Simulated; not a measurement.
GeN₂H₄ (charge +1): single-point calculation

The run: single-point calculation of GeN₂H₄, charge +1, multiplicity 2. Method and program: MP2/def2-TZVP, UHF.

The geometry was optimised with PBE0/def2-SVP.

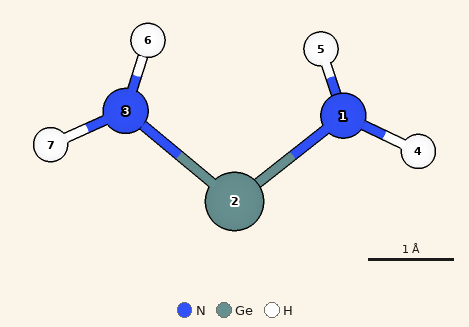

Fig. 1: The input geometry (ball-and-stick view, seen at a tilt; atoms are numbered from 1 in the order of the input). Sticks mark near contacts. Bond lengths as drawn: Ge–N 1.79 Å and H–N 1.02 Å.

### The input
```yaml
crystal:
  periodic: [false, false, false]
  atoms:
    - {symbol: "N", position_ang: [-1.220626, 0.162934, -0.769767]}
    - {symbol: Ge, position_ang: [-0.055738, -1.009691, -0.083687]}
    - {symbol: N, position_ang: [1.242398, -0.113634, 0.762031]}
    - {symbol: H, position_ang: [-1.947834, -0.152342, -1.413241]}
    - {symbol: H, position_ang: [-1.533268, 0.952085, -0.198257]}
    - {symbol: H, position_ang: [1.659725, 0.706225, 0.313886]}
    - {symbol: H, position_ang: [1.916543, -0.613576, 1.343334]}
basis:
  gaussian:
    orbitals: def2-TZVP
total_charge: 1
magnetization:
  spin_polarized: true
  initial_magnetization: 1
correlation:
  method: mp2
  frozen_orbitals: {Ge: 9, H: 0, "N": 1}
```

Hardware: 1 thread of Arm Neoverse V1, 24 GiB of memory available, shared host.

Launched with:
```bash
dft run job.yaml --threads 1 --pin off --max-ram 3480MiB --events-out events.jsonl --progress --plain --runs-dir runs
```

### What the program printed
```
Functional definition: HF
  name "HF"
  exchange = exact_x
  correlation = 0
919 factors; integrals over basis functions are off by at most 1.0e-3 eV
mean field evaluation 1: about -59485.2793 eV, gradient 4.8e1 eV
mean field evaluation 2: about -59485.2807 eV, gradient 4.8e1 eV
mean field evaluation 4: about -59494.5519 eV, gradient 3.6e0 eV
mean field evaluation 8: about -59494.6784 eV, gradient 2.3e-1 eV
mean field evaluation 16: about -59491.2819 eV, gradient 3.7e0 eV
mean field -59494.68159958 eV, -2186.3892218410 hartree, gradient 2.3e-6 eV, S^2 0.781433; 1 other end points of the search recorded, 0 dependent functions left out
11 core orbitals not correlated: weight in the atoms' cores, before any rotation towards them, 1.000 or more for the frozen orbitals, at most 0.000 for the correlated occupied ones
reference -59494.68159958 eV, -2186.3892218410 hartree; 14, 13 occupied and 109, 110 virtual orbitals, 919 factors
second order -17.03229909 eV of doubles, -0.00000000 eV of singles
Total energy: -59511.71389867 eV, -2187.0151472878 hartree
```

### Key numbers

| quantity | value |
| --- | --- |
| outcome | converged |
| total energy | −2187.015147 hartree |
| SCF energy | −2186.389222 hartree |
| MP2 energy | −2187.015147 hartree |
| correlation energy | −0.625925 hartree |
| basis functions | 134 |
| ⟨S²⟩ | 0.781 |
| SCF solution under orbital rotations | stable |
| wall time | 6.9 s |
| peak memory | 0.28 GiB |
